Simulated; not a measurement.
# C₃H₅BN₂O: what the fields show

```xyz
12

C    -1.7557    0.3152    1.1450
C    -1.7337   -0.6471    0.1241
C     0.1649    0.2973    0.0093
B    -2.8177    0.7111    2.1409
N    -0.5697   -0.6544   -0.5513
N    -0.5006    0.8964    1.0051
O     0.0409    1.8379    1.8092
H    -3.8632    0.1098    2.1510
H    -2.6430    1.6265    2.9131
H    -2.5494   -1.3260   -0.1280
H     1.1811    0.5842   -0.2614
H    -0.5525    2.6014    1.7554
```

Geometry: PBE0-D3(BJ)/def2-SVP.

All numbers below come from isolated molecule in a Gaussian basis; Kohn-Sham density functional theory, functional PBE0.

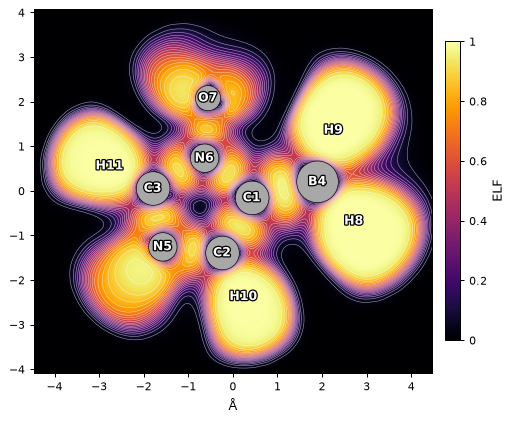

Figure 1. ELF on the plane of atoms N6, C3 and H11. Grey discs cover the atomic cores.

### Read the bonding off the picture.

The section cuts through C, B, N, O and H sites. C–N (1.33 Å): the ELF peaks at about 0.90 between the atoms (a covalent bond). N–O (1.35 Å): the ELF peaks at about 0.90 between the atoms, as expected for a shared electron pair. C–C (1.40 Å): the ELF peaks at about 0.95 between the atoms; a covalent bond. C–B (1.51 Å): the ELF peaks at about 0.95 between the atoms: a covalent bond. C–N (1.39 Å): the ELF peaks at about 0.90 between the atoms; a covalent bond. The ELF also peaks beside N5 and O7, away from the bonds: lone-pair regions.

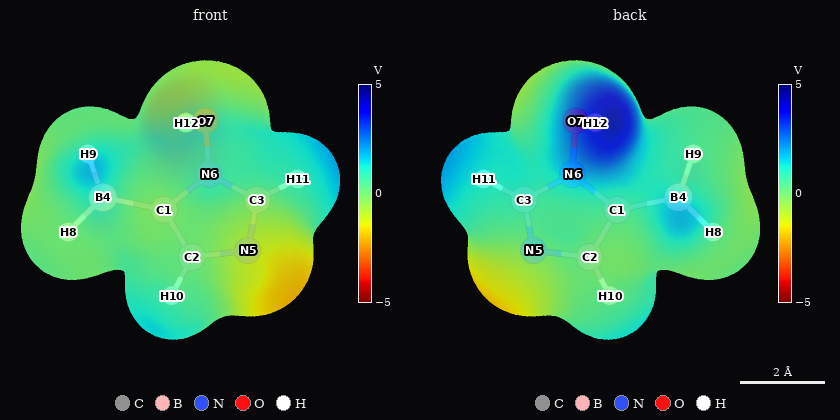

Figure 2. The electrostatic potential painted on the density surface at 0.004 e/bohr³, seen from the front and from behind; red is negative and blue positive.

### Where is the surface potential most negative and most positive?

The most negative region (about −2.1 V, or −48 kcal/mol for a unit charge) lies over N5, the most positive (about +4.1 V, or +95 kcal/mol for a unit charge) over H12. N5 is a likely acceptor of a hydrogen bond.

### How polar is the molecule by this calculation?

Its dipole moment is 2.36 D.

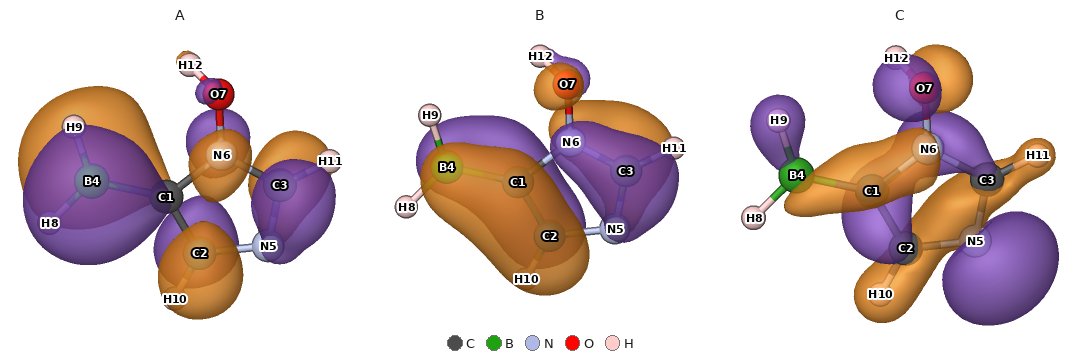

Figure 3. Three frontier orbitals at ±0.08 Å⁻³ᐟ² (orange and purple are the two phases), in no order.

### Which picture is the HOMO−1, the HOMO and the LUMO?

C is the HOMO−1 (−8.16 eV). By Hirshfeld shares it lies mainly on N5 (about 55 %), C2 (about 10 %), C1 (about 10 %), O7 (about 5 %), N6 (about 5 %) and C3 (about 5 %). B is the HOMO (−7.51 eV). It lies mainly on C1 (about 30 %), C2 (about 20 %), C3 (about 20 %), B4 (about 10 %) and N6 (about 10 %). A is the LUMO (−2.09 eV). Its weight (Hirshfeld) is mainly on B4 (about 45 %), C2 (about 15 %), C3 (about 10 %), C1 (about 10 %) and N6 (about 5 %).

### What is the HOMO–LUMO gap?

5.42 eV between the orbital energies.

Cost: the run behind this (12 atoms in its input) took 12 s (wall time) on 2 threads of Intel Xeon at 2.5 GHz (Skylake/Cascade Lake). Launch command: `dft run input.yaml --threads 2 --pin off --max-ram 5220MiB --events-out events.jsonl --progress --plain --runs-dir runs`. The host was shared, and the program was a development build.
